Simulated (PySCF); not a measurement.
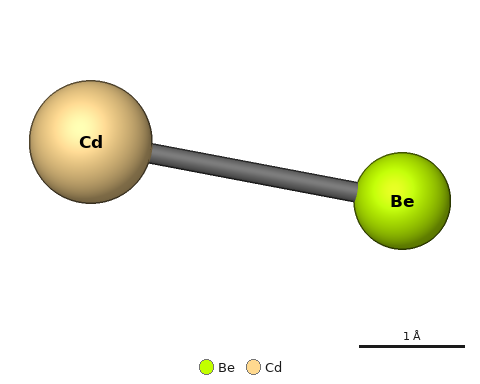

A diatomic species, drawn at its PBE0/3-21G bond length. Charge 0, singlet. Program: PySCF 2.14.0; non-relativistic.

Give the equilibrium distance, the harmonic wavenumber and the dissociation energy to ground-configuration atoms with B2PLYP/3-21G; B3LYP/3-21G; HSE06/3-21G; PBE/3-21G; PBE0/3-21G; TPSSh/3-21G.

The species is BeCd.

```json
{"level": "B2PLYP/3-21G", "r_e (Å)": "3.449", "ω_e (cm⁻¹)": "78", "D_e (eV)": "0.05"}
{"level": "B3LYP/3-21G", "r_e (Å)": "3.184", "ω_e (cm⁻¹)": "116", "D_e (eV)": "0.10"}
{"level": "HSE06/3-21G", "r_e (Å)": "3.051", "ω_e (cm⁻¹)": "148", "D_e (eV)": "0.21"}
{"level": "PBE/3-21G", "r_e (Å)": "2.963", "ω_e (cm⁻¹)": "167", "D_e (eV)": "0.27"}
{"level": "PBE0/3-21G", "r_e (Å)": "3.074", "ω_e (cm⁻¹)": "144", "D_e (eV)": "0.19"}
{"level": "TPSSh/3-21G", "r_e (Å)": "3.058", "ω_e (cm⁻¹)": "150", "D_e (eV)": "0.21"}
```
